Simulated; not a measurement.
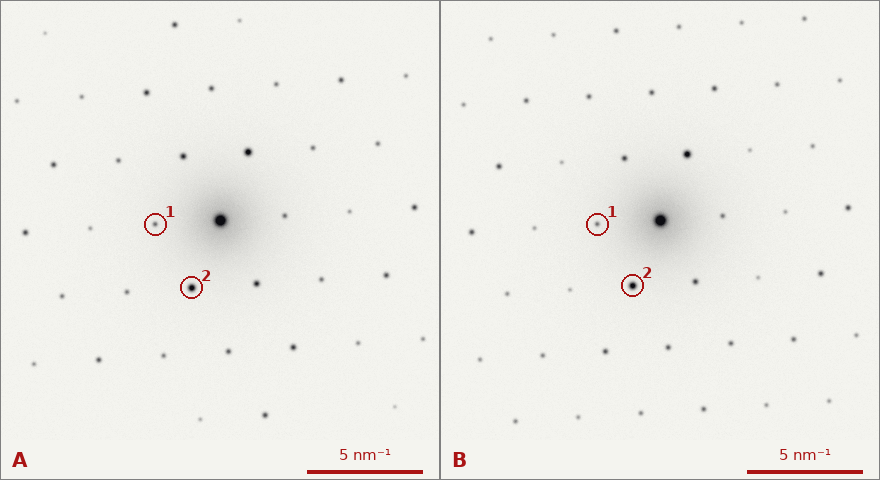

Kinematic electron diffraction patterns (300 kV, B = 0.5 Å², same scale) along [101] of the run's own cell, for the start and the end of one relaxation of La2AsH2 with DFT, PAW plane waves, pbe+U, spin-orbit. k mesh 5×5×3. The start is a generated model structure, and the relaxation ends in the nearest stationary point of its symmetry, not necessarily the ground state. Spot 1 is 0 -1 0 and spot 2 is 1 0 -1 in both.

Start structure:

```
CELL_PARAMETERS angstrom
2.03781 3.52960 0.00000
-2.03781 3.52960 0.00000
0.00000 0.00000 6.68639
ATOMIC_POSITIONS crystal
H 0.33330 0.33340 0.60700
H 0.66670 0.66660 0.39300
La 0.33330 0.33340 0.22650
La 0.66670 0.66660 0.77350
As 0.00000 0.00000 0.00000
```

Question: Which pattern belongs to the start structure, and which to the relaxed one?

Answer: A is the start: its cell gives d(1) = 3.530 Å, d(2) = 3.121 Å and an angle of 63.8°. B is the relaxed structure, with d(1) = 3.649 Å (+3.4 %), d(2) = 3.223 Å (+3.2 %) and 63.8°.

Question: Name reflections whose intensity changes strongly on relaxation.

Answer: 2 2 -2 goes from 24 to 8.1 % of the strongest spot; 2 -1 -2 goes from 13 to 4.5 % of the strongest spot; 2 0 -2 goes from 5 to 14 % of the strongest spot.

Question: Summarise the relaxation behind the change.

Answer: The volume changed by +9.8 % to 21.13 Å³ an atom; with the mean shift removed, the atoms moved by up to 0.26 Å relative to the cell; the space group stayed P-3m1 (No. 164); the free energy fell by 230 meV an atom. Relaxed cell: a = 4.213 Å, b = 4.213 Å, c = 6.872 Å, α = 90.00°, β = 90.00°, γ = 60.00°.

Run time: the run behind this (5 atoms in its input) took 3 min of wall time on 2 threads of Arm Neoverse V2. Launch command: `dft run input.yaml --threads 2 --pin off --max-ram 3584MiB --backend cpu --events-out ev --progress --plain --runs-dir out`. The host was shared, and the program was a development build.
